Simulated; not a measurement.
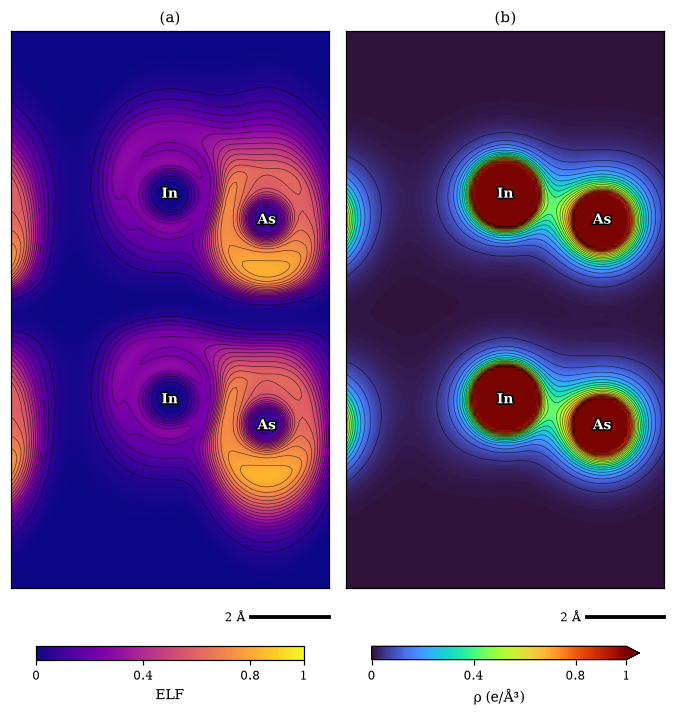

Figure 1: InAs (slab). (a) ELF; (b) valence pseudo-density on the (110) plane of the calculation cell, a cut from vacuum to vacuum.

A point of a scan over the structure, not its minimum; PAW files of the earlier set (soft_1).

Computed with DFT PBE+D3(BJ), scalar-relativistic, plane waves, PAW.

The density is the valence pseudo-density of a PAW calculation; it isn't the true density close to the nuclei.

```yaml
crystal:
  lattice:
    - [4.33536, 0.00000, 0.00000]
    - [-2.16768, 3.75453, 0.00000]
    - [0.00000, 0.00000, 18.83906]
  atoms:
    - { symbol: In, position: [0.33333, 0.66667, 0.27440] }
    - { symbol: As, position: [0.66667, 0.33333, 0.23887] }
    - { symbol: In, position: [0.33333, 0.66667, 0.55624] }
    - { symbol: As, position: [0.66667, 0.33333, 0.52070] }
```

Q: Interpret the plot.

A:
- The section cuts through In and As sites.
- In–As (2.59 Å): the density is about 0.43 e/Å³ at the midpoint; the ELF is about 0.55 at the midpoint.
- The density dies away to nearly zero in the vacuum.
- The ELF also peaks beside As, away from the bonds: lone-pair regions.

Cost: the PBE+D3(BJ) single point behind this (4 atoms in its input) needed 13 s of wall time on one thread of Intel Xeon Platinum 8488C (Sapphire Rapids), with a peak memory of 0.51 GiB. The host was shared, so the time is rough. The program was a development build.
